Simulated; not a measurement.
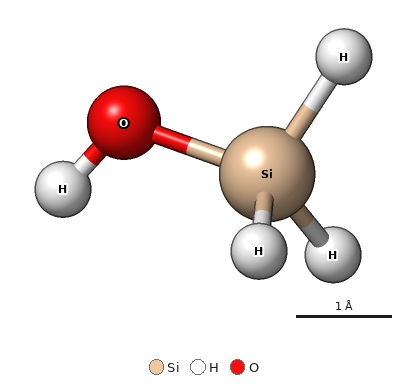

*The structure as given in the input (ball-and-stick view, seen at a tilt).*

Bond lengths as drawn: H–O 0.97 Å, H–Si 1.50 to 1.51 Å and O–Si 1.68 Å.

Nudged elastic band, with input and output: SiH4O

- system: SiH4O
- method: RKS PBE/def2-SVP

It belongs to a series of runs on one base structure; here: band between the two ends.

**Output**
```
Engine: dft, aarch64-unknown-linux-gnu
Functional definition: PBE
  parameter kappa = 0.804
  parameter beta = 0.06672455060314922
  exchange = pbe_x(kappa = kappa, mu = beta*pi^2/3)
  correlation = pbe_c(beta = beta)
571 factors; their error is unknown
mean field evaluation 1: about -9975.0070 eV, gradient 5.2e1 eV
mean field evaluation 2: about -9949.1849 eV, gradient 1.2e2 eV
mean field evaluation 4: about -9979.7587 eV, gradient 2.5e0 eV
mean field evaluation 8: about -9979.7430 eV, gradient 2.7e-2 eV
mean field -9979.74305097 eV, -366.7487926104 hartree, gradient 2.6e-5 eV, S^2 0.000000; 0 other end points of the search recorded, 0 dependent functions left out
the calculation of the forces begins
reference -9979.74307949 eV, -366.7487936586 hartree; 13, 13 occupied and 39, 39 virtual orbitals, 571 factors
571 factors; their error is unknown
mean field evaluation 16: about -9922.6862 eV, gradient 1.5e2 eV
mean field -9977.80484928 eV, -366.6775650121 hartree, gradient 6.0e-5 eV, S^2 0.000000; 0 other end points of the search recorded, 0 dependent functions left out
[... from here on the field's lines of each further geometry are left out, up to the last ...]
NEB iter   1: max|band force component| = 5.367e0 eV/Å  barrier→ = 3.9372 eV  barrier← = 1.9990 eV  Δτ_max = 0.1938 Å  (165 SCF iters)
NEB iter   2: max|band force component| = 2.597e0 eV/Å  barrier→ = 2.9198 eV  barrier← = 0.9816 eV  Δτ_max = 0.2000 Å  (143 SCF iters)
NEB iter   3: max|band force component| = 2.358e0 eV/Å  barrier→ = 2.6893 eV  barrier← = 0.7511 eV  Δτ_max = 0.1894 Å  (130 SCF iters)
NEB iter   4: max|band force component| = 1.928e0 eV/Å  barrier→ = 2.5570 eV  barrier← = 0.6188 eV  Δτ_max = 0.1370 Å  (136 SCF iters)
NEB iter   5: max|band force component| = 1.045e0 eV/Å  barrier→ = 2.4146 eV  barrier← = 0.4764 eV  Δτ_max = 0.0955 Å  (136 SCF iters)
NEB iter   6: max|band force component| = 5.317e-1 eV/Å  barrier→ = 2.3858 eV  barrier← = 0.4476 eV  Δτ_max = 0.0926 Å  (129 SCF iters)
NEB iter   7: max|band force component| = 8.907e-1 eV/Å  barrier→ = 2.3852 eV  barrier← = 0.4470 eV  CI = image 3  Δτ_max = 0.1990 Å  (131 SCF iters)
NEB iter   8: max|band force component| = 7.693e-1 eV/Å  barrier→ = 2.5301 eV  barrier← = 0.5919 eV  CI = image 3  Δτ_max = 0.0719 Å  (143 SCF iters)
NEB iter   9: max|band force component| = 3.678e-1 eV/Å  barrier→ = 2.5143 eV  barrier← = 0.5761 eV  CI = image 3  Δτ_max = 0.1377 Å  (132 SCF iters)
NEB iter  10: max|band force component| = 2.372e-1 eV/Å  barrier→ = 2.5047 eV  barrier← = 0.5665 eV  CI = image 3  Δτ_max = 0.1939 Å  (130 SCF iters)
NEB iter  11: max|band force component| = 1.188e0 eV/Å  barrier→ = 2.5030 eV  barrier← = 0.5648 eV  CI = image 3  Δτ_max = 0.0999 Å  (135 SCF iters)
NEB iter  12: max|band force component| = 2.408e-1 eV/Å  barrier→ = 2.5020 eV  barrier← = 0.5638 eV  CI = image 3  Δτ_max = 0.0578 Å  (137 SCF iters)
NEB iter  13: max|band force component| = 1.847e-1 eV/Å  barrier→ = 2.5009 eV  barrier← = 0.5627 eV  CI = image 3  Δτ_max = 0.0284 Å  (133 SCF iters)
the calculation of the forces begins
reference -9977.78870182 eV, -366.6769716036 hartree; 13, 13 occupied and 39, 39 virtual orbitals, 571 factors
571 factors; their error is unknown
mean field -9977.24236969 eV, -366.6568942683 hartree, gradient 1.2e-5 eV, S^2 0.000000; 1 other end points of the search recorded, 0 dependent functions left out
the calculation of the forces begins
reference -9977.24239836 eV, -366.6568953219 hartree; 13, 13 occupied and 39, 39 virtual orbitals, 571 factors
NEB iter  14: max|band force component| = 4.179e-2 eV/Å  barrier→ = 2.5007 eV  barrier← = 0.5625 eV  CI = image 3  Δτ_max = 0.0000 Å  (262 SCF iters)
```

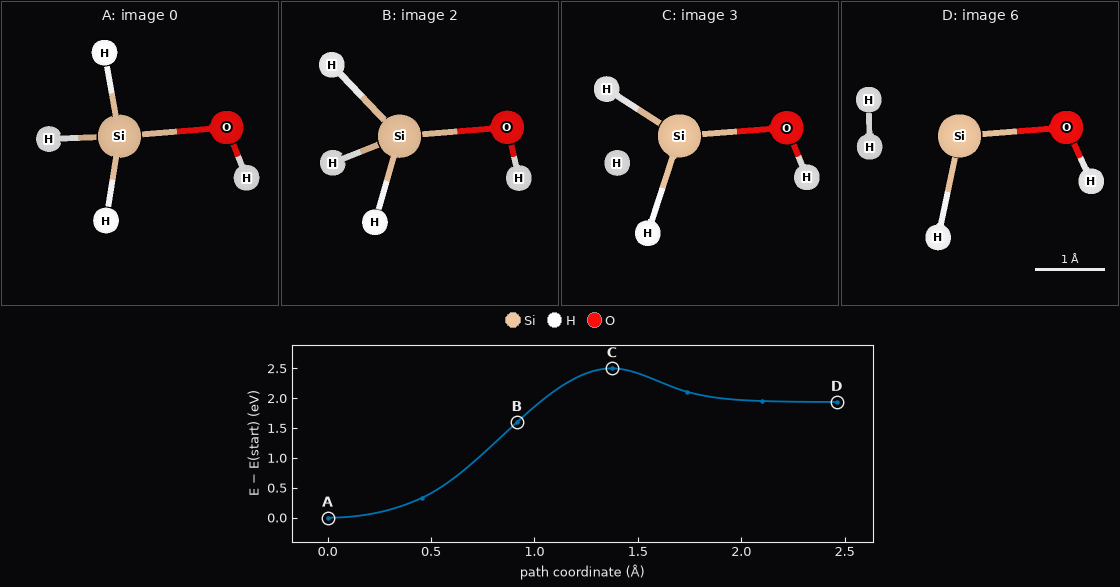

*Images of the last band (counted from 0; ball-and-stick, seen at a tilt) above the energy along the path; the line is a cubic interpolation that uses the forces.*

The highest image is number 3, 2.501 eV above the start and 0.562 eV above the end (the climbing image); the end lies 1.938 eV above the start. The path is 2.46 Å long. The band converged in 14 iterations.

```
Total energy: -9977.24239836 eV, -366.6568953219 hartree
Atom 0 at     0.278459    -0.047655    -0.544565 Å, force    -0.011218     0.010342    -0.001781 eV/Å
Atom 1 at     0.415713    -0.107329     1.173415 Å, force     0.001931    -0.003055     0.000568 eV/Å
Atom 2 at     1.384797     0.180937     0.496279 Å, force     0.006572     0.000135     0.005617 eV/Å
Atom 3 at    -0.736115     1.281001    -0.777637 Å, force    -0.024246    -0.001819     0.011751 eV/Å
Atom 4 at    -1.535980     1.313029    -0.223351 Å, force     0.026771     0.000285    -0.016898 eV/Å
Atom 5 at    -0.452874    -1.300385    -0.125241 Å, force     0.000189    -0.005888     0.000743 eV/Å
Dipole moment:    -0.196492    -0.047909     0.225734 e Å
this run last wrote the band of iteration 14 to [file]
```

**The last band as extended XYZ (Å, eV, eV/Å)**
```
6
Properties=species:S:1:pos:R:3:forces:R:3 image=0 energy=-9979.74305
Si    0.1820   -0.0236    0.1082    0.0102  -0.0003  -0.0015
H     0.0930    0.0372    1.6139   -0.0014   0.0006   0.0000
H     1.6165    0.0892   -0.3095   -0.0039  -0.0012   0.0018
O    -0.6107    1.2617   -0.6341   -0.0050   0.0014   0.0001
H    -1.5647    1.3181   -0.4538    0.0015   0.0002  -0.0001
H    -0.3621   -1.3631   -0.3259   -0.0014  -0.0007  -0.0003
6
Properties=species:S:1:pos:R:3:forces:R:3 image=1 energy=-9979.40819
Si    0.1711   -0.0382   -0.0426   -0.0991   0.0534   0.8683
H     0.1582    0.0204    1.4386   -0.5959   0.2180   0.6932
H     1.6439    0.1498   -0.0460    0.3046  -0.0926  -1.0279
O    -0.6933    1.2063   -0.7897    0.1594  -0.1597   0.1350
H    -1.5061    1.3751   -0.2769   -0.0035   0.1035  -0.1711
H    -0.4197   -1.3938   -0.2846    0.2345  -0.1226  -0.4975
6
Properties=species:S:1:pos:R:3:forces:R:3 image=2 energy=-9978.14264
Si    0.2032   -0.0433   -0.2650   -0.4341   0.2175   2.0189
H     0.2850   -0.0546    1.2660   -1.0924   0.2045   0.6926
H     1.5613    0.1806    0.2491    1.2058   0.0761  -1.5540
O    -0.7225    1.2544   -0.8154    0.0918  -0.1247  -0.1487
H    -1.5092    1.3443   -0.2423    0.1042   0.0985  -0.1449
H    -0.4638   -1.3618   -0.1935    0.1247  -0.4719  -0.8639
6
Properties=species:S:1:pos:R:3:forces:R:3 image=3 energy=-9977.24237
Si    0.2785   -0.0477   -0.5446   -0.0112   0.0103  -0.0018
H     0.4157   -0.1073    1.1734    0.0019  -0.0031   0.0006
H     1.3848    0.1809    0.4963    0.0066   0.0001   0.0056
O    -0.7361    1.2810   -0.7776   -0.0242  -0.0018   0.0118
H    -1.5360    1.3130   -0.2234    0.0268   0.0003  -0.0169
H    -0.4529   -1.3004   -0.1252    0.0002  -0.0059   0.0007
6
Properties=species:S:1:pos:R:3:forces:R:3 image=4 energy=-9977.63345
Si    0.2924   -0.0678   -0.7598    0.0203  -0.0297  -0.6806
H     0.5722   -0.0983    1.1531    0.5222   0.0233  -0.0802
H     1.2611    0.1608    0.6830   -0.3805  -0.0852   0.5554
O    -0.7365    1.2765   -0.7642   -0.0209  -0.0459   0.0751
H    -1.5552    1.2812   -0.2379   -0.0321  -0.0817  -0.0196
H    -0.4801   -1.2328   -0.0752   -0.1091   0.2192   0.1499
6
Properties=species:S:1:pos:R:3:forces:R:3 image=5 energy=-9977.78867
Si    0.2263   -0.0828   -0.9176   -0.0087  -0.0015  -0.0555
H     0.7439   -0.1360    1.2561    0.0727  -0.0132   0.0220
H     1.3356    0.1649    0.8185    0.0014  -0.0126   0.0642
O    -0.7722    1.2800   -0.8133   -0.0001  -0.0143  -0.0242
H    -1.5805    1.2089   -0.2752   -0.0408  -0.0098  -0.0013
H    -0.5991   -1.1154   -0.0696   -0.0245   0.0514  -0.0051
6
Properties=species:S:1:pos:R:3:forces:R:3 image=6 energy=-9977.80485
Si    0.1653   -0.0713   -0.9668   -0.0037   0.0005  -0.0017
H     0.9337   -0.1668    1.4260    0.0130   0.0079  -0.0109
H     1.4446    0.1153    0.9043   -0.0092  -0.0054   0.0165
O    -0.8365    1.2904   -0.8924   -0.0060  -0.0043   0.0008
H    -1.6596    1.2080   -0.3763    0.0074   0.0027  -0.0005
H    -0.6935   -1.0561   -0.0960   -0.0015  -0.0015  -0.0043
```

This output came from the following input.

**Input**
```yaml
crystal:
  periodic: [false, false, false]
  atoms:
    - { symbol: Si, position_ang: [0.181992, -0.023583, 0.108202] }
    - { symbol: H, position_ang: [0.093015, 0.037184, 1.613938] }
    - { symbol: H, position_ang: [1.61646, 0.089192, -0.309529] }
    - { symbol: O, position_ang: [-0.610659, 1.261749, -0.634075] }
    - { symbol: H, position_ang: [-1.564746, 1.318136, -0.453761] }
    - { symbol: H, position_ang: [-0.362063, -1.363081, -0.325875] }
basis:
  gaussian: { orbitals: def2-SVP }
hamiltonian:
  xc: pbe
neb:
  order_check: false
  images: 5
  f_tol: 0.05
  max_iterations: 60
  final_atoms:
    - { symbol: Si, position_ang: [0.16529127, -0.07127941, -0.96675429] }
    - { symbol: H, position_ang: [0.93368296, -0.16675063, 1.42600378] }
    - { symbol: H, position_ang: [1.44464016, 0.11528123, 0.90434949] }
    - { symbol: O, position_ang: [-0.8364647, 1.29044478, -0.89241698] }
    - { symbol: H, position_ang: [-1.65960725, 1.20797895, -0.37631433] }
    - { symbol: H, position_ang: [-0.69354345, -1.05607792, -0.09596767] }
  initial_path:
    images:
      - { positions_ang: [[0.181992, -0.023583, 0.108202], [0.093015, 0.037184, 1.613938], [1.61646, 0.089192, -0.309529], [-0.610659, 1.261749, -0.634075], [-1.564746, 1.318136, -0.453761], [-0.362063, -1.363081, -0.325875]] }
      - { positions_ang: [[0.12122828, -0.0157706, 0.07228267], [0.39709869, 0.02617762, 1.51634719], [1.60587888, 0.05940243, -0.04169697], [-0.67121793, 1.29764264, -0.60976766], [-1.62698878, 1.25842313, -0.56187349], [-0.47200015, -1.30627822, -0.37639174]] }
      - { positions_ang: [[0.06046456, -0.0079582, 0.03636334], [0.70118239, 0.01517125, 1.41875639], [1.59529776, 0.02961286, 0.22613506], [-0.73177686, 1.33353628, -0.58546032], [-1.68923155, 1.19871026, -0.66998598], [-0.58193729, -1.24947544, -0.42690848]] }
      - { positions_ang: [[-0.00029916, -0.0001458, 0.00044401], [1.00526608, 0.00416487, 1.32116558], [1.58471663, -0.00017671, 0.49396709], [-0.79233579, 1.36942992, -0.56115299], [-1.75147433, 1.13899739, -0.77809847], [-0.69187444, -1.19267267, -0.47742523]] }
      - { positions_ang: [[0.05489765, -0.023857, -0.32195542], [0.98140504, -0.05280696, 1.35611165], [1.53802448, 0.03830927, 0.63076122], [-0.80704542, 1.34310154, -0.67157432], [-1.72085197, 1.16199124, -0.64417042], [-0.69243077, -1.14714109, -0.35027271]] }
      - { positions_ang: [[0.11009446, -0.04756821, -0.64435486], [0.957544, -0.10977879, 1.39105771], [1.49133232, 0.07679525, 0.76755535], [-0.82175506, 1.31677316, -0.78199565], [-1.69022961, 1.18498509, -0.51024237], [-0.69298711, -1.10160951, -0.22312019]] }
      - { positions_ang: [[0.16529127, -0.07127941, -0.96675429], [0.93368296, -0.16675063, 1.42600378], [1.44464016, 0.11528123, 0.90434949], [-0.8364647, 1.29044478, -0.89241698], [-1.65960725, 1.20797895, -0.37631433], [-0.69354345, -1.05607792, -0.09596767]] }
```

Launched with:
```bash
dft run input.yaml --threads 1 --pin off --max-ram 2048MiB --backend cpu --events-out ev --progress --plain --runs-dir out
```

**Summary**

```json
{"quantity": "outcome", "value": "converged"}
{"quantity": "highest image above the start", "value": "2.501 eV"}
{"quantity": "highest image above the end", "value": "0.562 eV"}
{"quantity": "hardware", "value": "1 thread of Arm Neoverse V2, 24 GiB of memory available, shared host"}
{"quantity": "wall time", "value": "54 s"}
{"quantity": "peak memory", "value": "0.078 GiB"}
```

**Remarks**

Whether the highest image is a saddle point, and of what order, was not checked.
